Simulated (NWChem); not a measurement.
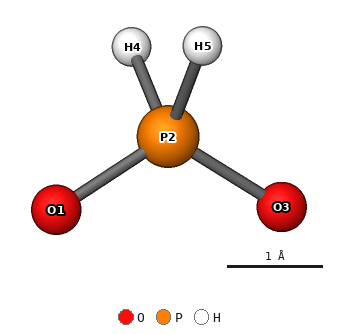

**Figure 1.** The structure (ball-and-stick view, seen at a tilt; atoms are numbered from 1 in the order of the input).

Run report: PH$_{2}$O$_{2}$ (charge −1), polarizability calculation (part 1 of 3)

- system: PH$_{2}$O$_{2}$, charge −1
- method: revPBE/6-31G*, RKS, dispersion D3(BJ) (NWChem 7.3.0)

The geometry comes from this level: GFN2-xTB.

Input
```
start run
memory total 2200 mb
charge -1
geometry units angstroms noautosym nocenter
   zmatrix
     O
     P 1 1.478345
     O 2 1.478481 1 118.46435
     H 2 1.411764 1 110.10959 3 127.93834
     H 2 1.411841 4 95.52177 3 113.79532
   end
end
basis spherical bse
   O library 6-31G*
   P library 6-31G*
   H library 6-31G*
end
dft
   xc revpbe cpbe96
   mult 1
   disp vdw 4
   grid medium
   convergence energy 1e-06
   direct
   mulliken
end
property
   response 1 0.0773
end
task dft property
```

Run as:
```bash
nwchem run.nw > run.out
```

What the program printed
```
Northwest Computational Chemistry Package (NWChem) 7.3.0
             --------------------------------------------------------

           Job information
           ---------------

    nwchem branch   = 7.3.0
    use scalapack   = T
    input           = run.nw
    prefix          = run.
    data base       = ./run.db
    status          = startup
    nproc           =        1

           Memory information
           ------------------

    heap     =     72089596 doubles =      550.0 Mbytes
    stack    =     72089601 doubles =      550.0 Mbytes
    global   =    144179200 doubles =     1100.0 Mbytes (distinct from heap & stack)
    total    =    288358397 doubles =     2200.0 Mbytes
    verify   = yes
    hardfail = no

           Directory information
           ---------------------

  0 permanent = .
  0 scratch   = .

                                NWChem Input Module
                                -------------------

 Scaling coordinates for geometry "geometry" by  1.889725989
 (inverse scale =  0.529177249)

                             Geometry "geometry" -> ""
                             -------------------------

 Output coordinates in angstroms (scale by  1.889725989 to convert to a.u.)

  No.       Tag          Charge          X              Y              Z
 ---- ---------------- ---------- -------------- -------------- --------------
    1 O                    8.0000     0.00000000     0.00000000     0.00000000
    2 P                   15.0000     0.00000000     0.00000000     1.47834500
    3 O                    8.0000     1.29975310     0.00000000     2.18300658
    4 H                    1.0000    -0.81505662     1.04554221     1.96373328
    5 H                    1.0000    -0.81585799    -1.04490187     1.96398977

      Atomic Mass
      -----------

      O                 15.994910
      P                 30.973760
      H                  1.007825

 Effective nuclear repulsion energy (a.u.)     117.8793019185

            Nuclear Dipole moment (a.u.)
            ----------------------------
        X                 Y               Z
 ---------------- ---------------- ----------------
    16.5674360118     0.0012100729    82.3295989472

                                Z-matrix (user)
                                --------

 Units are Angstrom for bonds and degrees for angles

      Type          Name      I     J     K     L     M      Value
      ----------- --------  ----- ----- ----- ----- ----- ----------
    1 Stretch                  2     1                       1.47835
    2 Stretch                  3     2                       1.47848
    3 Bend                     3     2     1               118.46435
    4 Stretch                  4     2                       1.41176
    5 Bend                     4     2     1               110.10959
    6 Torsion                  4     2     1     3         127.93834
    7 Stretch                  5     2                       1.41184
    8 Bend                     5     2     4                95.52177
    9 Torsion                  5     2     4     3         113.79532

            XYZ format geometry
            -------------------
     5
 geometry
 O                     0.00000000     0.00000000     0.00000000
 P                     0.00000000     0.00000000     1.47834500
 O                     1.29975310     0.00000000     2.18300658
 H                    -0.81505662     1.04554221     1.96373328
 H                    -0.81585799    -1.04490187     1.96398977

 ==============================================================================
                                internuclear distances
 ------------------------------------------------------------------------------
       center one      |      center two      | atomic units |  angstroms
 ------------------------------------------------------------------------------
    2 P                |   1 O                |     2.79367  |     1.47835
    3 O                |   2 P                |     2.79392  |     1.47848
    4 H                |   2 P                |     2.66785  |     1.41176
    5 H                |   2 P                |     2.66799  |     1.41184
 ------------------------------------------------------------------------------
                         number of included internuclear distances:          4
 ==============================================================================

 ==============================================================================
                                 internuclear angles
 ------------------------------------------------------------------------------
        center 1       |       center 2       |       center 3       |  degrees
 ------------------------------------------------------------------------------
    1 O                |   2 P                |   3 O                |   118.46
    1 O                |   2 P                |   4 H                |   110.11
    1 O                |   2 P                |   5 H                |   110.12
    3 O                |   2 P                |   4 H                |   110.10
    3 O                |   2 P                |   5 H                |   110.12
    4 H                |   2 P                |   5 H                |    95.52
 ------------------------------------------------------------------------------
                            number of included internuclear angles:          6
 ==============================================================================

                      Basis "ao basis" -> "" (spherical)
                      -----
  [basis functions not shown]

 Summary of "ao basis" -> "" (spherical)
 ------------------------------------------------------------------------------
       Tag                 Description            Shells   Functions and Types
 ---------------- ------------------------------  ------  ---------------------
 O                           6-31G*                  6       14   3s2p1d
 P                           6-31G*                  8       18   4s3p1d
 H                           6-31G*                  2        2   2s

  pbe96 is a nonlocal functional; adding pw91lda local functional.
                              NWChem Property Module
                              ----------------------

                                 NWChem DFT Module
                                 -----------------

 Summary of "ao basis" -> "ao basis" (spherical)
 ------------------------------------------------------------------------------
       Tag                 Description            Shells   Functions and Types
 ---------------- ------------------------------  ------  ---------------------
 O                           6-31G*                  6       14   3s2p1d
 P                           6-31G*                  8       18   4s3p1d
 H                           6-31G*                  2        2   2s

  Caching 1-el integrals

            General Information
            -------------------
          SCF calculation type: DFT
          Wavefunction type:  closed shell.
          No. of atoms     :     5
          No. of electrons :    34
           Alpha electrons :    17
            Beta electrons :    17
          Charge           :    -1
          Spin multiplicity:     1
          Use of symmetry is: off; symmetry adaption is: off
          Maximum number of iterations:  50
          This is a Direct SCF calculation.
          AO basis - number of functions:    50
                     number of shells:    24
          Convergence on energy requested:  1.00D-06
          Convergence on density requested:  1.00D-05
          Convergence on gradient requested:  5.00D-04

              XC Information
              --------------
                        RevPBE Exchange Functional  1.000
            Perdew 1991 LDA Correlation Functional  1.000 local
           PerdewBurkeErnz. Correlation Functional  1.000 non-local

             Grid Information
             ----------------
          Grid used for XC integration:  medium
          Radial quadrature: Mura-Knowles
          Angular quadrature: Lebedev.
          Tag              B.-S. Rad. Rad. Pts. Rad. Cut. Ang. Pts.
          ---              ---------- --------- --------- ---------
          O                   0.60       49           7.0       434
          P                   1.00       88           6.0       590
          H                   0.35       45           7.0       434
          Grid pruning is: on
          Number of quadrature shells:   276
          Spatial weights used:  Erf1

          Convergence Information
          -----------------------
          Convergence aids based upon iterative change in
          total energy or number of iterations.
          Levelshifting, if invoked, occurs when the
          HOMO/LUMO gap drops below (HL_TOL):  1.00D-02
          DIIS, if invoked, will attempt to extrapolate
          using up to (NFOCK): 10 stored Fock matrices.

                    Damping( 0%)  Levelshifting(0.5)       DIIS
                  --------------- ------------------- ---------------
          dE  on:    start            ASAP                start
          dE off:    2 iters         50 iters            50 iters

      Screening Tolerance Information
      -------------------------------
          Density screening/tol_rho:  1.00D-10
          AO Gaussian exp screening on grid/accAOfunc:  14
          CD Gaussian exp screening on grid/accCDfunc:  20
          XC Gaussian exp screening on grid/accXCfunc:  20
          Schwarz screening/accCoul:  1.00D-08

      Dispersion Parameters
      ---------------------

           DFT-D3BJ Model
          s6 scale factor  :        1.000000000000
          s8 scale factor  :        2.355000000000
          a1 parameter     :        0.523800000000
          a2 parameter     :        3.501600000000
              vdW contrib  :       -0.007381990010

      Superposition of Atomic Density Guess
      -------------------------------------

 Sum of atomic energies:        -491.13529641

 Renormalizing density from      33.00 to     34

      Non-variational initial energy
      ------------------------------

 Total energy =    -501.125473
 1-e energy   =    -940.449584
 2-e energy   =     321.444810
 HOMO         =      -0.011976
 LUMO         =       0.431555

   Time after variat. SCF:      0.3

     ---------------------------------------------
      Total Density - Mulliken Population Analysis
     ---------------------------------------------

    Atom       Charge   Shell Charges
 -----------   ------   -------------------------------------------------------
    1 O    8     9.12   2.00  0.90  2.95  0.96  2.31  0.01
    2 P   15    13.28   2.00  2.00  5.94  0.76  1.47  0.26  0.58  0.29
    3 O    8     9.12   2.00  0.90  2.95  0.96  2.31  0.01
    4 H    1     1.23   0.50  0.73
    5 H    1     1.23   0.50  0.73
   Time prior to 1st pass:      0.3

 Grid_pts file          = ./run.gridpts.0
 Record size in doubles =  12289        No. of grid_pts per rec  =   3070
 Max. records in memory =     60        Max. recs in file   = *********

           Memory utilization after 1st SCF pass:
           Heap Space remaining (MW):       37.79            37794876
          Stack Space remaining (MW):       72.09            72089172

   convergence    iter        energy       DeltaE   RMS-Dens  Diis-err    time
 ---------------- ----- ----------------- --------- --------- ---------  ------
 d= 0,ls=0.0,diis     1   -492.7266188173 -6.11D+02  5.38D-02  1.41D+00     0.8
 d= 0,ls=0.0,diis     2   -492.4016023520  3.25D-01  3.50D-02  4.81D+00     1.2
 d= 0,ls=0.0,diis     3   -492.8914399703 -4.90D-01  1.01D-02  2.98D-01     1.7
 d= 0,ls=0.0,diis     4   -492.9205158253 -2.91D-02  2.07D-03  7.71D-03     2.1
 d= 0,ls=0.0,diis     5   -492.9214107216 -8.95D-04  3.59D-04  1.03D-04     2.6
  Resetting Diis
 d= 0,ls=0.0,diis     6   -492.9214309777 -2.03D-05  4.02D-05  2.49D-06     3.0
 d= 0,ls=0.0,diis     7   -492.9214310861 -1.08D-07  7.04D-05  2.11D-06     3.5
 d= 0,ls=0.0,diis     8   -492.9214297181  1.37D-06  5.15D-05  1.58D-05     4.0
 d= 0,ls=0.0,diis     9   -492.9214312982 -1.58D-06  1.37D-06  3.00D-09     4.4
 d= 0,ls=0.0,diis    10   -492.9214312984 -2.04D-10  5.28D-07  1.46D-09     4.9

         Total DFT energy =     -492.921431298446
      One electron energy =     -923.666392651432
           Coulomb energy =      354.362833124500
    Exchange-Corr. energy =      -41.489791699977
 Nuclear repulsion energy =      117.879301918473

    Dispersion correction =       -0.007381990010

 Numeric. integr. density =       34.000004332712

     Total iterative time =      4.6s

                       DFT Final Molecular Orbital Analysis
                       ------------------------------------

 Vector    1  Occ=2.000000D+00  E=-7.614341D+01
              MO Center=  4.5D-06, -1.0D-10,  1.5D+00, r^2= 4.1D-03
   Bfn.  Coefficient  Atom+Function         Bfn.  Coefficient  Atom+Function
  ----- ------------  ---------------      ----- ------------  ---------------
    15      0.996759  2 P  s

 Vector    2  Occ=2.000000D+00  E=-1.848491D+01
              MO Center=  4.6D-01,  4.3D-09,  7.7D-01, r^2= 1.5D+00
   Bfn.  Coefficient  Atom+Function         Bfn.  Coefficient  Atom+Function
  ----- ------------  ---------------      ----- ------------  ---------------
     1      0.800974  1 O  s                 33      0.590506  3 O  s

 Vector    3  Occ=2.000000D+00  E=-1.848488D+01
              MO Center=  8.4D-01, -5.8D-09,  1.4D+00, r^2= 1.5D+00
   Bfn.  Coefficient  Atom+Function         Bfn.  Coefficient  Atom+Function
  ----- ------------  ---------------      ----- ------------  ---------------
    33      0.800929  3 O  s                  1     -0.590445  1 O  s
```

Cost: the NWChem run behind this (5 atoms in its input) needed 14 s on one thread of AMD EPYC 7R43 (Zen 3). The host was shared, so the time is rough.
